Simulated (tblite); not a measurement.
# C₃H₈SSi: nudged elastic band

The run: nudged elastic band of C₃H₈SSi. Method and program: GFN2-xTB climbing-image nudged elastic band, gas phase (tblite 0.8.0).

It belongs to a series of runs on one base structure; here: H on C replaced by SSiH3.

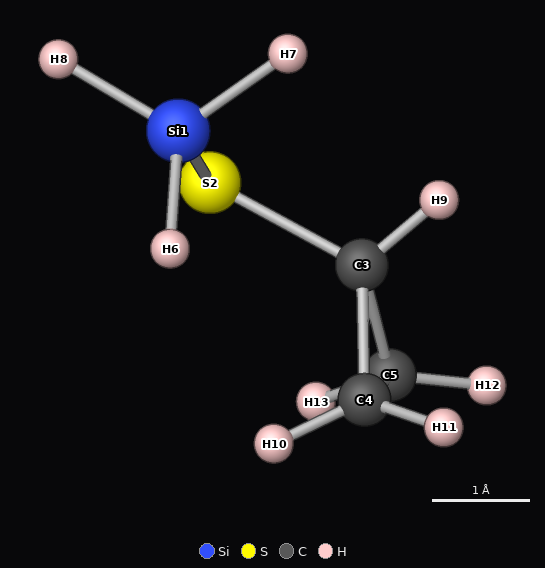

Fig. 1: The structure (ball-and-stick view, seen at a tilt; atoms are numbered from 1 in the order of the input).

## Input
```
{"job": {"kind": "neb", "xc": "GFN2-xTB", "basis": "xTB", "atoms": [3, 2, 1, 0], "turn": 120}, "charge": 0, "multiplicity": 1}
Si    -2.357746     0.251373     0.244553
S     -0.565415     1.421533     0.304636
C      0.650176     0.097242     0.444686
C      1.023650    -0.692607    -0.769595
C      1.990132     0.292653    -0.187588
H     -2.303284    -0.613334    -0.929583
H     -2.406709    -0.557547     1.458348
H     -3.408801     1.248739     0.174242
H      0.593212    -0.404445     1.401011
H      0.547021    -0.435164    -1.703393
H      1.217758    -1.748473    -0.651106
H      2.860058    -0.072794     0.337398
H      2.155562     1.213311    -0.725080
```

The first line tells a small driver script what to run in tblite; the rest is the geometry in Å.

Run on 1 CPU thread, shared host.

Run as:
```bash
OMP_NUM_THREADS=1 python <driver script> task.json out
```

## The program's output
```
image   E - E0 / eV
  0       0.0000
  1       0.0094
  2       0.0277
  3       0.0459
  4       0.0542
  5       0.0475
  6       0.0307
  7       0.0126
  8       0.0002
```

## Summary

| quantity | value |
| --- | --- |
| outcome | converged |
| forward barrier | 0.054 eV |
| wall time | 6.8 s |
| peak memory | 0.18 GiB |

Hardware: one thread of Intel Xeon at 2.5 GHz. The machine was shared with other jobs.
